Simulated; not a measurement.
**Localised basis functions on generalised stacking fault on (110) of a KCl-RbCl solid solution (80 atoms)**

Aim: test how closely localised support functions follow the reference on generalised stacking fault on (110) of a KCl-RbCl solid solution (80 atoms), and at what cost. A setting counts as converged where the r.m.s. difference of forces stays under 1 % of the r.m.s. force.

Program: an electronic-structure code. Level of theory: Kohn-Sham DFT, PBE, PAW (set soft_2), plane waves. Results are calculated unless marked as measured.

### Step 1. The structure

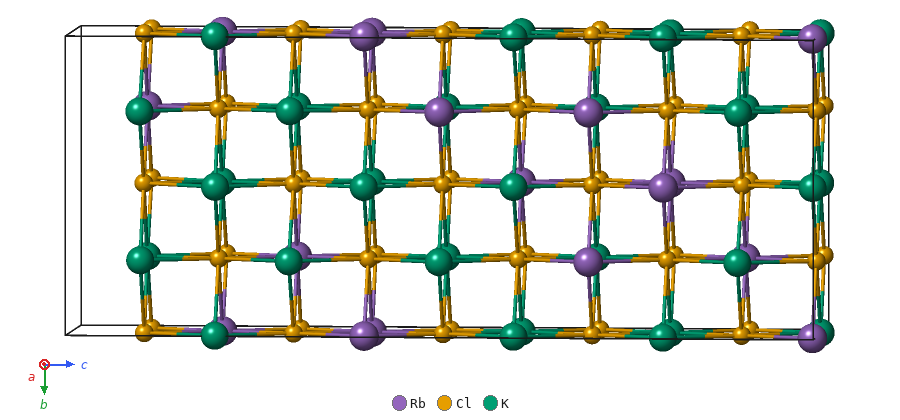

Start, viewed from the side, with the c axis across the page; rubidium purple, chlorine orange, potassium teal. Some periodic images of atoms are drawn too.

The cell holds 80 atoms: 13 Rb, 40 Cl and 27 K. Cell: a = 7.339 Å, b = 10.379 Å, c = 26.077 Å, α = 90.0°, β = 87.3°, γ = 90.0°. It derives from KCl and RbCl. CsCl-type KCl lattice (a = 3.6697 Å, the value set for the mixture), cell with z along [110], 2 x 2 x 5 periods; the third cell vector is tilted by 0.333 of [001] and lengthened by 0.1 Å, so the cell holds one fault; displaced by a Gaussian of 0.01 Å; 13 of 40 K sites given to Rb at random (lattice constant by Vegard's rule between KCl and RbCl).

What the set-up can't give: The host structure and its lattice constant were typed by rule, without a check against the phase diagram.

### Step 2. Plane-wave single point

This run is the reference for what follows, at a cutoff of 420 eV.

input.yaml reads:

```yaml
crystal:
  lattice:
    - [7.3394, 0.0, 0.0]
    - [0.0, 10.37948, 0.0]
    - [1.22326, 0.0, 26.0487]
  atoms:
    - { symbol: Rb, position: [0.83321, 0.00092, 0.99566] }
    - { symbol: Cl, position: [0.23284, 0.00062, 0.09925] }
    - { symbol: K, position: [0.33459, 0.99894, 0.99608] }
    - { symbol: Cl, position: [0.73479, 0.9991, 0.09992] }
    - { symbol: K, position: [0.83167, 0.49869, 0.99572] }
    - { symbol: Cl, position: [0.23493, 0.49817, 0.09923] }
    - { symbol: K, position: [0.33149, 0.49943, 0.99551] }
    - { symbol: Cl, position: [0.73642, 0.49891, 0.09929] }
    - { symbol: K, position: [0.98494, 0.25071, 0.09866] }
    - { symbol: Cl, position: [0.21809, 0.24935, 0.19882] }
    - { symbol: Rb, position: [0.48347, 0.24975, 0.0991] }
    - { symbol: Cl, position: [0.71842, 0.24953, 0.19853] }
    - { symbol: K, position: [0.96886, 0.99888, 0.19899] }
    - { symbol: Cl, position: [0.20095, 0.00132, 0.29812] }
    - { symbol: Rb, position: [0.46667, 0.00078, 0.19902] }
    - { symbol: Cl, position: [0.70063, 0.99887, 0.29884] }
    - { symbol: K, position: [0.98208, 0.74814, 0.09963] }
    - { symbol: Cl, position: [0.2158, 0.75033, 0.19914] }
    - { symbol: K, position: [0.48493, 0.75142, 0.09866] }
    - { symbol: Cl, position: [0.71802, 0.74958, 0.1989] }
    - { symbol: K, position: [0.9666, 0.50196, 0.19937] }
    - { symbol: Cl, position: [0.20003, 0.49997, 0.29846] }
    - { symbol: K, position: [0.46685, 0.50155, 0.19845] }
    - { symbol: Cl, position: [0.70101, 0.49973, 0.29901] }
    - { symbol: K, position: [0.94861, 0.24855, 0.29879] }
    - { symbol: Cl, position: [0.18308, 0.25023, 0.39814] }
    - { symbol: K, position: [0.4515, 0.24952, 0.29866] }
    - { symbol: Cl, position: [0.68126, 0.25172, 0.39778] }
    - { symbol: Rb, position: [0.93098, 0.99859, 0.39799] }
    - { symbol: Cl, position: [0.16681, 0.00269, 0.49788] }
    - { symbol: Rb, position: [0.43056, 0.00218, 0.39826] }
    - { symbol: Cl, position: [0.66738, 0.99894, 0.49801] }
    - { symbol: K, position: [0.95022, 0.74991, 0.29759] }
    - { symbol: Cl, position: [0.18191, 0.75149, 0.3978] }
    - { symbol: Rb, position: [0.45027, 0.75012, 0.2985] }
    - { symbol: Cl, position: [0.68394, 0.7496, 0.39834] }
    - { symbol: K, position: [0.93425, 0.50076, 0.39757] }
    - { symbol: Cl, position: [0.16441, 0.49905, 0.49769] }
    - { symbol: K, position: [0.43446, 0.49924, 0.39807] }
    - { symbol: Cl, position: [0.66622, 0.50026, 0.49752] }
    - { symbol: Rb, position: [0.91734, 0.24981, 0.49807] }
    - { symbol: Cl, position: [0.14908, 0.24918, 0.5978] }
    - { symbol: K, position: [0.41776, 0.25017, 0.49754] }
    - { symbol: Cl, position: [0.65147, 0.24835, 0.59776] }
    - { symbol: K, position: [0.90123, 0.99892, 0.59714] }
    - { symbol: Cl, position: [0.13551, 0.99979, 0.6969] }
    - { symbol: K, position: [0.40386, 0.99889, 0.59774] }
    - { symbol: Cl, position: [0.63214, 0.00089, 0.6967] }
    - { symbol: K, position: [0.9188, 0.75044, 0.49765] }
    - { symbol: Cl, position: [0.14997, 0.74896, 0.59783] }
    - { symbol: K, position: [0.41969, 0.75048, 0.49779] }
    - { symbol: Cl, position: [0.64975, 0.74877, 0.59786] }
    - { symbol: K, position: [0.90017, 0.49884, 0.59711] }
    - { symbol: Cl, position: [0.13356, 0.4991, 0.69631] }
    - { symbol: Rb, position: [0.40059, 0.49942, 0.59705] }
    - { symbol: Cl, position: [0.63301, 0.50057, 0.69699] }
    - { symbol: Rb, position: [0.88446, 0.25001, 0.69702] }
    - { symbol: Cl, position: [0.11534, 0.24898, 0.79682] }
    - { symbol: K, position: [0.38366, 0.24964, 0.69698] }
    - { symbol: Cl, position: [0.61852, 0.25107, 0.79683] }
    - { symbol: K, position: [0.86842, 0.00029, 0.79629] }
    - { symbol: Cl, position: [0.09986, 0.9996, 0.89657] }
    - { symbol: K, position: [0.36854, 0.00109, 0.79594] }
    - { symbol: Cl, position: [0.60142, 0.00119, 0.896] }
    - { symbol: Rb, position: [0.88192, 0.74889, 0.69675] }
    - { symbol: Cl, position: [0.11416, 0.74988, 0.79577] }
    - { symbol: K, position: [0.38595, 0.74961, 0.69764] }
    - { symbol: Cl, position: [0.61764, 0.74917, 0.79655] }
    - { symbol: Rb, position: [0.86629, 0.50013, 0.79658] }
    - { symbol: Cl, position: [0.10243, 0.50137, 0.89549] }
    - { symbol: Rb, position: [0.3688, 0.50019, 0.79643] }
    - { symbol: Cl, position: [0.60266, 0.49923, 0.89666] }
    - { symbol: K, position: [0.8489, 0.24854, 0.89646] }
    - { symbol: Cl, position: [0.08497, 0.24951, 0.99587] }
    - { symbol: K, position: [0.35169, 0.24925, 0.89615] }
    - { symbol: Cl, position: [0.58316, 0.2492, 0.99604] }
    - { symbol: K, position: [0.85165, 0.74971, 0.89558] }
    - { symbol: Cl, position: [0.08304, 0.74949, 0.99572] }
    - { symbol: Rb, position: [0.35222, 0.75033, 0.89632] }
    - { symbol: Cl, position: [0.58634, 0.75161, 0.99571] }
kpoints:
  mp_grid: { grid: [2, 1, 1] }
hamiltonian:
  xc: pbe
scf:
  occupations: { method: gaussian, width: 0.05 }
output:
  forces: true
  stress: true
  populations: intrinsic
  dos:
    method: { smearing: { sigma: 0.08 } }
    de: 0.1
    projected: { site_lists: { Cl: [Cl], K: [K], Rb: [Rb] } }
  eigenvalues: true
  write_density: true
  write_potential: true
  volumetric_format: npy
  elf: true
```

On the command line:

```console
dft run input.yaml --threads 4 --pin off --max-ram 8192MiB --backend cpu --events-out ev --progress --plain --runs-dir out
```

Numbers of over 12 decimals in the logs are rounded to 6 here.

Log:

```text
Engine: dft, aarch64-unknown-linux-gnu
Pseudopotentials: kind: paw
Pseudopotential: Rb, paw, valence charge 9, recommended cutoff 420 eV (normal), Rb.paw
Pseudopotential: Cl, paw, valence charge 7, recommended cutoff 420 eV (normal), Cl.paw
Pseudopotential: K, paw, valence charge 9, recommended cutoff 420 eV (normal), K.paw
[... 5 lines on functional and potentials left out ...]
Crystal: 80 atoms, lattice volume = 1984.368 Å³
Basis set: ecut = 420 eV, 38785 PW (Γ), exchange–correlation on 100×144×360 points (8 copies of the dense FFT grid, shifted against one another)
Bands: 400, of which v1, the nominal top of the filled ones, is band 320 counted from 1 (319 counted from 0)
Symmetry: 1 space group operations
Space group: P1 (ITA 1), of the structure as read, at distance tolerance 1.3e-4 Å
k-points: 2
[... 7 lines on functional and potentials left out ...]
Initial density: superposition of atomic densities (neutral atoms: chi_scale 0, normalization atom), corrected by the library's trained network
Initial wavefunctions: pseudopotential atomic-orbital guess
Functional: x = pbe(κ = 0.804, μ = 0.219515), c = pbe(β = 0.066725)
SCF iter   1: F=—  HF=-127320.646275 eV  |F-HF|=—  |Δ(HF+E_count)|=         —  Δρ=3.72e-4  dr2=6.48e-3  ethr=1.77e-3  ⟨swp⟩=12.5  Hψ=5099  notcnv=0  defer=42
preconditioner: auto → Resta (q_TF=auto, 2.259 Å⁻¹)  ε∞=2.9  [insulator: Δε(μ)=5.538 eV  Ē_g=14.322 eV  σ=0.050 eV  W_gap=1.00  n_scr=398 (ndim 8)  ℏωp=19.7 eV  f_vac=0.002  D(μ)=0.00/eV (n_scr^D=0)  ε∞_Penn≈2.9]
SCF iter   2: F=—  HF=-127320.622240 eV  |F-HF|=—  |Δ(HF+E_count)|=   2.40e-2  Δρ=2.21e-4  dr2=2.00e-3  ethr=1.01e-6  ⟨swp⟩=2.5  Hψ=1717  notcnv=0  defer=45
SCF iter   3: F=—  HF=-127320.621659 eV  |F-HF|=—  |Δ(HF+E_count)|=   5.81e-4  Δρ=1.15e-4  dr2=2.71e-4  ethr=3.12e-7  ⟨swp⟩=2.5  Hψ=1204  notcnv=0  defer=45
SCF iter   4: F=—  HF=-127320.621667 eV  |F-HF|=—  |Δ(HF+E_count)|=   7.09e-6  Δρ=4.18e-5  dr2=3.66e-5  ethr=4.23e-8  ⟨swp⟩=2.5  Hψ=1007  notcnv=0  defer=45
SCF iter   5: F=—  HF=-127320.620461 eV  |F-HF|=—  |Δ(HF+E_count)|=   1.21e-3  Δρ=6.87e-6  dr2=8.80e-7  ethr=5.72e-9  ⟨swp⟩=2.0  Hψ=1302  notcnv=0  defer=49
SCF iter   6: F=—  HF=-127320.620462 eV  |F-HF|=—  |Δ(HF+E_count)|=   4.84e-7  Δρ=1.79e-6  dr2=1.14e-7  ethr=1.56e-11  ⟨swp⟩=19.0  Hψ=6759  notcnv=0
SCF iter   7: F=-127320.620462 eV  HF=-127320.620462 eV  |F-HF|=1.30e-9  |Δ(HF+E_count)|=   2.18e-8  Δρ=6.55e-7  dr2=7.26e-9  ethr=1.56e-11  ⟨swp⟩=8.0  Hψ=4368  notcnv=0
SCF 1 converged in 7 iterations: F = -127320.620462 eV  dr2 = 7.26e-9
  greatest PAW one-centre occupation: 0.988 electrons in one spin orbital (limit 2), on the K atom at site 8 (counted from 0), in its partial waves of l = 0
SCF converged after 7 iterations
Free energy (F): -127320.620462 eV
Harris-Foulkes:  -127320.620462 eV  (|F-HF|=1.30e-9)
Internal energy: -127320.620462 eV  (E = F + TS)
E sigma→0 (E₀):  -127320.620462 eV
Fermi energy:    6.431361 eV
--- Per-component energies (eV) ---
  E_band       = -3489.064777
  E_kinetic    = 15942.117350
  E_local      = -27198.729232  (includes V_loc(G=0)·N_el)
  E_nonlocal   = 3739.684607
  E_hartree    = 8192.419835
  E_xc         = -9710.607091
  E_vxc        = -11217.679803  (∫ρ·V_xc dr)
  E_paw        = -81520.496142  (= ΣΔE_a)
  E_vpaw       = -1139.298558  (= ΣTr[D̂ρ^β])
  E_aug_tail   = 0.003469  (compensation charges beyond the density's cutoff)
  E_ewald      = -36765.013257
  E_smearing   = -0.000000  (= −TS)
  E_closure    = -0.000000  (closes the sum)
  Σ components = -127320.620462   (vs F -127320.620462, Δ=0.00e0)
--- Forces (eV/Å), atoms counted from 1 ---
  atom   1  Rb     0.27819940    -0.02729398    -0.83202740
  atom   2  Cl    -0.31490868    -0.17135781     0.37726170
  atom   3  K      0.10379954     0.00555487    -0.61754893
  atom   4  Cl    -0.09327210    -0.11392259     0.85194802
  atom   5  K      0.16754732     0.02858866    -0.62667535
  atom   6  Cl    -0.22099893     0.20546486     0.50573665
  atom   7  K      0.14000455     0.02336841    -0.58935158
  atom   8  Cl    -0.09460882     0.14698409     0.50846496
  atom   9  K     -0.14827962    -0.01180488     0.70873780
  atom  10  Cl    -0.21877516     0.17126697     0.14867837
  atom  11  Rb    -0.24247987     0.00561711     0.99472306
  atom  12  Cl     0.17192858     0.15021707     0.15173304
  atom  13  K     -0.02925824     0.04817497    -0.01044068
  atom  14  Cl    -0.20004765     0.09072821    -0.08420387
[...]
atom  79  Rb    -0.02736564     0.02333214    -0.01831812
  atom  80  Cl     0.11234573    -0.16997215    -0.40046485
  max |Σ_I F_I| component: 2.09e-5 eV/Å
--- Stress (GPa, compression-positive) ---
        5.176412       0.007988      -0.323110
        0.007988       4.716083      -0.002201
       -0.323110      -0.002201       6.047454
  P = ⅓ Tr σ = 5.3133 GPa (53.133 kbar)
--- Band table (eV) ---
  k-point 0: bands = ["-24.1660", "-24.1621", "-24.1605", "-24.1569", [... 384 levels ...], "12.0724", "12.0837", "12.0898", "12.1594", "12.1818", "12.2094", "12.2526", "12.2586", "12.2754", "12.2803", "12.2993", "12.3230"]
  k-point 1: bands = ["-24.1653", "-24.1598", "-24.1589", "-24.1519", [... 384 levels ...], "12.1025", "12.1364", "12.1830", "12.1864", "12.1997", "12.2345", "12.2581", "12.2704", "12.2846", "12.3070", "12.3295", "12.3386"]
--- intrinsic populations: 80 sites ---
  site symbol       q [e]
     0     Rb      8.1956
     1     Cl      7.7728
     2      K      8.2407
[...]
79     Cl      7.7730
  spilling = 0.000000 (of n_electrons = 640.000000)
```

Run time: 75 s. Hardware: 4 threads of Arm Neoverse V2, shared host; peak memory 6.6 GiB.

The column dr2 measures how far the density is from self-consistency, as an energy; F and HF (Harris–Foulkes) agree once it is small.

The run gave:

```yaml
free_energy: -127320.6205 eV
free_energy_per_atom: -1591.5078 eV/atom
scf_cycles: 7
pressure: 5.313 GPa
r_m_s_force_component: 0.2044 eV/Å
longest_force: 1.163 eV/Å
fermi_energy: 6.431 eV
spacing_of_highest_filled_and_lowest_empty_level: 5.538 eV
```

The r.m.s. force component of 0.20 eV/Å sets the scale for the differences below.

### Step 3. Support functions low

The cell is solved in localised support functions. The level low gives here a grid of 30×48×108 points and a radius of 4.36 Å.

This step: Kohn-Sham DFT, PBE, PAW (set soft_2), localised support functions (low).

input.yaml, the sections that differ from step 2:

```yaml
scf:
  occupations: { method: gaussian, width: 0.05 }
  eigensolver: { kind: { support_functions: { accuracy: low } } }
  mixing: { beta: 0.2 }
  max_iter: 150
output:
  forces: true
  eigenvalues: true
# crystal, kpoints, hamiltonian: as in step 2
```

Log:

```text
Warning: scf.eigensolver.kind.support_functions: disabling space-group detection — the functions' gradient is summed over unrotated k-points, so no spatial operation reduces the k-mesh or symmetrises the density; time reversal is kept, so that k and −k are solved as one point where they differ and the mesh holds both, and exact exchange and, on two spinor components, a DFT+U term hold to it where the run has them: [...]
settings of this run that can trade accuracy for cost: scf.eigensolver.kind.support_functions; scf.eigensolver.kind.support_functions.accuracy: low [...]
[...]
Crystal: 80 atoms, lattice volume = 1984.368 Å³
Basis set: ecut = 420 eV, 38785 PW (Γ), exchange–correlation on 100×144×360 points (8 copies of the dense FFT grid, shifted against one another)
Bands: 384, of which v1, the nominal top of the filled ones, is band 320 counted from 1 (319 counted from 0)
Symmetry: 1 space group operations
k-points: 2
[...]
Eigensolver: Support functions (low, 30×48×108 points, laid for a spacing of at most 0.246777 Å, radius 4.355940 Å, 3 species' potentials softened for the grid, 3 wholly corrected for its errors in the mean over positions, 3 with the egg-box correction, energy correction by stochastic trace)
[...]
SCF iter   1: F=—  HF=-127326.065659 eV  |F-HF|=—  |Δ(HF+E_count)|=         —  Δρ=3.81e-2  dr2=4.71e1  ethr=1.00e-1
[...]
SCF iter  14: F=—  HF=-127320.626234 eV  |F-HF|=—  |Δ(HF+E_count)|=   8.10e-4  Δρ=3.51e-5  dr2=2.86e-5  ethr=7.64e-9  κ⁻¹=2.1e-7(r=7)
SCF iter  15: F=-127320.626881 eV  HF=-127320.626881 eV  |F-HF|=4.33e-7  |Δ(HF+E_count)|=   6.47e-4  Δρ=1.13e-5  dr2=2.37e-6  ethr=4.47e-9
SCF 1 converged in 15 iterations: F = -127320.637526 eV  dr2 = 2.37e-6
[...]
SCF converged after 15 iterations
Stability not checked: this state was not tested for a lower state beside it, because the mixer in use, unlike msr1, does not test its closes by its own steps (another_mixer; see scf.mixing.algorithm and scf.lower_state_search)
Free energy (F): -127320.637526 eV
[...]
Internal energy: -127320.637526 eV  (E = F + TS)
E sigma→0 (E₀):  -127320.637526 eV
Fermi energy:    6.431194 eV
[...]
Σ components = -127320.637526   (vs F -127320.637526, Δ=0.00e0)
--- Forces (eV/Å), atoms counted from 1 ---
  atom   1  Rb     0.27822326    -0.02732684    -0.83214300
  atom   2  Cl    -0.31473635    -0.17133970     0.37747297
  atom   3  K      0.10377299     0.00557201    -0.61870223
  atom   4  Cl    -0.09297890    -0.11395891     0.85214216
[...]
atom  80  Cl     0.11230926    -0.16995212    -0.40116338
  max |Σ_I F_I| component: 5.16e-3 eV/Å
--- Band table (eV) ---
[...]
```

Run time: 1.9 min. Hardware: 4 threads; peak memory 3.1 GiB; 7.1 min of CPU time.

The program notes that the band table was not solved further than the SCF left it and it switched symmetry off.

Keys that differ from the reference: support_functions.accuracy = "low", scf.max_iter = 150 and scf.mixing.beta = 0.2.

Forces differ from the reference by 0.21 meV/Å r.m.s., 0.10 % of their size, well within a tolerance of 1 %; the energy by -0.21 meV/atom. It took 1.9 min and 15 cycles; the reference's time can't be set against it, since the two runs asked for unlike analyses.

### Step 4. Support functions medium

The level medium is asked for. Here it resolves to the same grid and radius as in the run with support functions low, so the basis is not new.

This step: Kohn-Sham DFT, PBE, PAW (set soft_2), localised support functions (medium).

input.yaml, the sections that differ from step 3:

```yaml
scf:
  occupations: { method: gaussian, width: 0.05 }
  eigensolver: { kind: { support_functions: { accuracy: medium } } }
  mixing: { beta: 0.2 }
  max_iter: 150
# crystal, kpoints, hamiltonian, output: as in step 3
```

Log:

```text
[...]
Crystal: 80 atoms, lattice volume = 1984.368 Å³
Basis set: ecut = 420 eV, 38785 PW (Γ), exchange–correlation on 100×144×360 points (8 copies of the dense FFT grid, shifted against one another)
Bands: 384, of which v1, the nominal top of the filled ones, is band 320 counted from 1 (319 counted from 0)
Symmetry: 1 space group operations
k-points: 2
[...]
Eigensolver: Support functions (medium, 30×48×108 points, laid for a spacing of at most 0.246777 Å, radius 4.355940 Å, 3 species' potentials softened for the grid, 3 wholly corrected for its errors in the mean over positions, 3 with the egg-box correction, energy correction by stochastic trace)
[...]
SCF iter   1: F=—  HF=-127326.065659 eV  |F-HF|=—  |Δ(HF+E_count)|=         —  Δρ=3.81e-2  dr2=4.71e1  ethr=1.00e-1
[...]
SCF iter  15: F=—  HF=-127320.626881 eV  |F-HF|=—  |Δ(HF+E_count)|=   6.47e-4  Δρ=1.13e-5  dr2=2.37e-6  ethr=4.47e-9  κ⁻¹=5.9e-7(r=7)
SCF iter  16: F=-127320.627440 eV  HF=-127320.627441 eV  |F-HF|=3.66e-7  |Δ(HF+E_count)|=   5.60e-4  Δρ=7.47e-6  dr2=1.53e-6  ethr=3.71e-10
SCF 1 converged in 16 iterations: F = -127320.637529 eV  dr2 = 1.53e-6
[...]
SCF converged after 16 iterations
[...]
Free energy (F): -127320.637529 eV
[...]
Internal energy: -127320.637529 eV  (E = F + TS)
E sigma→0 (E₀):  -127320.637529 eV
Fermi energy:    6.431288 eV
[...]
Σ components = -127320.637529   (vs F -127320.637529, Δ=0.00e0)
--- Forces (eV/Å), atoms counted from 1 ---
  atom   1  Rb     0.27823264    -0.02731523    -0.83220911
  atom   2  Cl    -0.31474334    -0.17133954     0.37744292
  atom   3  K      0.10380016     0.00556483    -0.61878979
  atom   4  Cl    -0.09298735    -0.11395990     0.85210059
[...]
atom  80  Cl     0.11232183    -0.16995537    -0.40112549
  max |Σ_I F_I| component: 5.18e-3 eV/Å
--- Band table (eV) ---
[...]
```

It took 2 min on 4 threads; peak memory 3.1 GiB; 7.7 min of CPU time.

Keys that differ from the reference: support_functions.accuracy = "medium", scf.max_iter = 150 and scf.mixing.beta = 0.2.

Forces differ from the reference by 0.21 meV/Å r.m.s., 0.10 % of their size, well within a tolerance of 1 %; the energy by -0.21 meV/atom. It took 2 min and 16 cycles; the reference's time can't be set against it, since the two runs asked for unlike analyses.

[end of part 1 of 2]

[Logs are printed without paths, hosts, clocks, repeated set-up lines and the standing remarks that a program may print on its own settings, such as how far it seeks lower states.]

[Hosts, paths, dates, database ids (printed as entryN), source tags and the programs' standing remarks are cut or masked in the printed files.]
